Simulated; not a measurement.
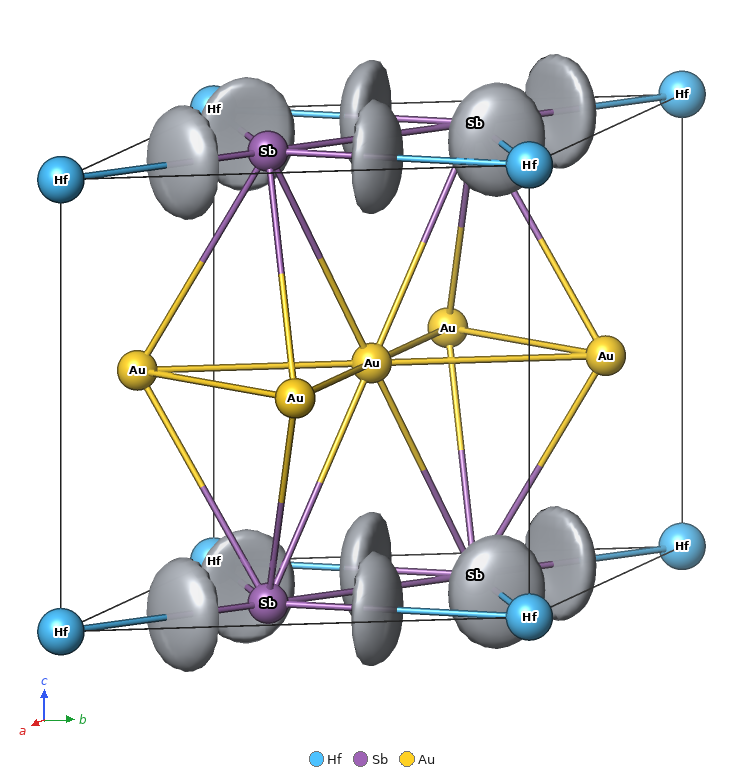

Figure 1: HfSb$_{2}$Au$_{3}$. Isosurface of the ELF at 0.55 (grey), seen slightly off an axis. Core shells and regions of very low density are left out. Sticks mark near contacts.

Space group P6/mmm; a structure generated by program, which may or may not match a known phase; computed without spin polarisation.

All numbers below come from DFT PBE, scalar-relativistic, plane waves, PAW.

Core electrons are frozen (PAW), and the valence fields are smoothed inside the atomic spheres.

Input file:

```
crystal:
  lattice:
    - [5.489702135, 0.0, 0.0]
    - [-2.7448510675, 4.7542215081, 0.0]
    - [0.0, 0.0, 5.2190583826]
  atoms:
    - { symbol: Hf, position: [0.0, 0.0, 0.0] }
    - { symbol: Sb, position: [0.3333333333, 0.6666666667, 0.0] }
    - { symbol: Sb, position: [0.6666666667, 0.3333333333, 0.0] }
    - { symbol: Au, position: [0.5, 0.0, 0.5] }
    - { symbol: Au, position: [0.5, 0.5, 0.5] }
    - { symbol: Au, position: [0.0, 0.5, 0.5] }
basis:
  ecutwfc: 420
kpoints:
  mp_grid: { grid: [12, 12, 8] }
hamiltonian:
  xc: pbe
scf:
  occupations: { method: gaussian, width: 0.1 }
output:
  forces: true
  stress: true
  eigenvalues: true
  write_density: true
  write_potential: true
  elf: true
  volumetric_format: npy
relax:
  adjacent_minimum: "off"
  f_tol: 0.01
  max_steps: 80
  cell: { stress_tol: 0.05 }
```

Launched as:

```sh
dft run input.yaml --threads 1 --pin off --max-ram 2048MiB --backend cpu --events-out ev --progress --plain --runs-dir out
```

Below, planes, directions and counts refer to the conventional cell (a = 5.48 Å, b = 5.48 Å, c = 5.25 Å, α = 90.00°, β = 90.00°, γ = 120.00°).

The fields are those of the relaxed geometry.

What do the ELF domains correspond to?

At this value the surface marks out six lobes of the valence shell of Sb pointing towards Hf (polar bonds), counted in one cell of 6 atoms. Any copies at cell faces, edges or corners count once.

Values along some short contacts:
Au–Au (2.74 Å): the ELF is about 0.25 at the midpoint (no localised pair shows between them). Sb–Au (3.06 Å): the ELF is about 0.25 at the midpoint (no shared electron pair shows on this line).

Time and hardware: the PBE cell relaxation behind this (6 atoms in its input) took 4.9 min of wall time on one thread of Arm Neoverse V1, with a peak memory of 0.87 GiB. The host was shared, and the program was a development build.
